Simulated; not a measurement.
## Electronic structure of C₄H₇FN (doublet) in real space

```tsv
atom	x (Å)	y (Å)	z (Å)
N	2.2761	-0.2615	0.3022
C	1.1555	0.0200	-0.5836
C	-0.0717	0.4244	0.2401
C	-0.9502	-0.7264	0.7147
C	-1.4084	0.1602	-0.4328
F	-2.3990	1.0534	-0.0660
H	2.5703	0.6347	0.7548
H	1.4238	0.8530	-1.2684
H	0.9581	-0.8805	-1.2048
H	-0.0343	1.3130	0.9063
H	-0.6338	-1.7440	0.4006
H	-1.4717	-0.5374	1.6769
H	-1.4149	-0.3089	-1.4399
```

Not at a stationary point (largest force 1.5 eV/Å).

These are results of SCF B3LYP, Gaussian basis, not measurements.

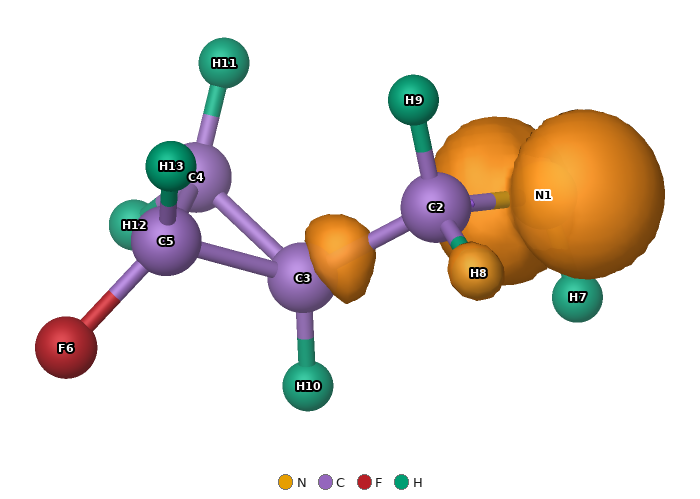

Figure 1. Isosurfaces of the spin density at +0.05 (orange) and −0.05 e/Å³ (purple), seen from one side.

Where is the unpaired spin?

The unpaired spin (1 electron) lies mostly on N1 (about 0.8), in electrons by Hirshfeld's partition.

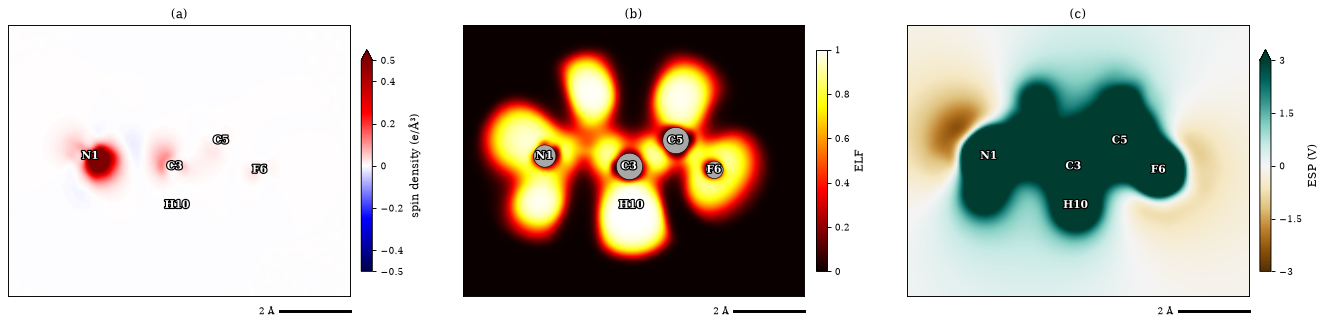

Figure 2. (a) spin density (α minus β); (b) ELF; (c) electrostatic potential on the plane of atoms C3, C5 and F6. Grey discs cover the atomic cores in the ELF map.

What does the map show?

Atoms in the plane: N, C, F and H.
C–F (1.38 Å): the ELF peaks at about 0.80 between the atoms, as expected for a polar covalent bond.
C–C (1.52 Å): the ELF peaks at about 0.90 between the atoms: localised, covalent bonding.
C–H (1.11 Å): the ELF climbs to about 1 towards the hydrogen, as it does in any bond to H; a covalent bond by its length.
The ELF also peaks beside F6 and N1, away from the bonds: non-bonding electrons, paired or unpaired.

In this plane, outside the dense part of the molecule, the potential is most negative (−2.4 V) near N1.

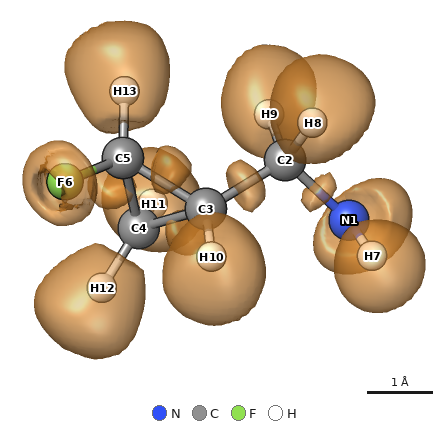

Figure 3. Isosurface of the ELF at 0.85 (orange), seen across its widest extent. Only the valence region is drawn (cores and ρ < 0.01 e/Å³ removed).

Describe the localisation domains.

The surface consists of four regions between bonded C–C atoms (shared pairs), one region between bonded C–N atoms (shared pairs), seven regions around hydrogen nuclei, one lobe on N, pointing away from the bonds (non-bonding electrons) and one region wrapped around F (its lone pairs, merged into a ring or cap). Profiles from the grid: C–N (1.46 Å): the ELF peaks at about 0.95 between the atoms, as expected for a covalent bond.

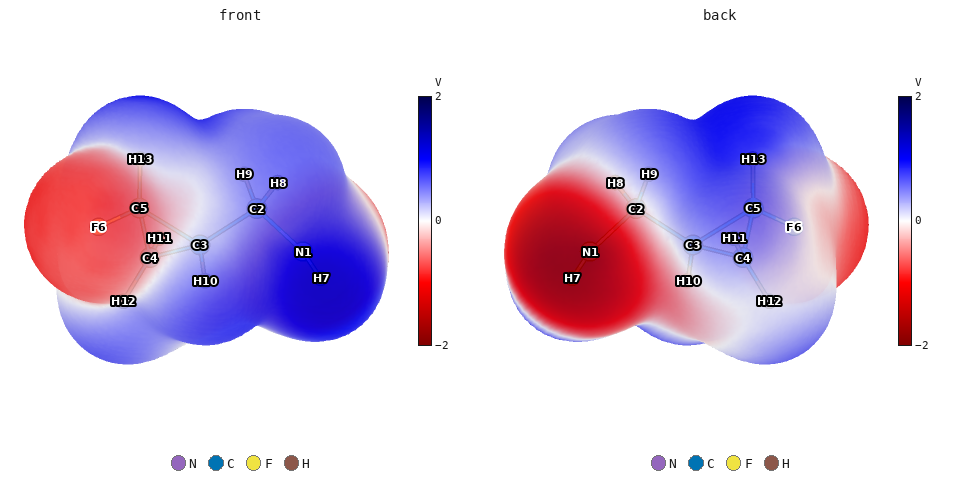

Figure 4. The electrostatic potential painted on the density surface at 0.001 e/bohr³, seen from the front and from behind; red is negative and blue positive.

Describe the electrostatic potential map.

The most negative region (about −1.7 V) lies over N1, the most positive (about +1.2 V) over H7. N1 is a likely acceptor of a hydrogen bond.

Run time: the run behind this (13 atoms in its input) took 9.7 s (wall time) on one thread of Arm Neoverse V1. The host was shared with other jobs. The program was a development build.
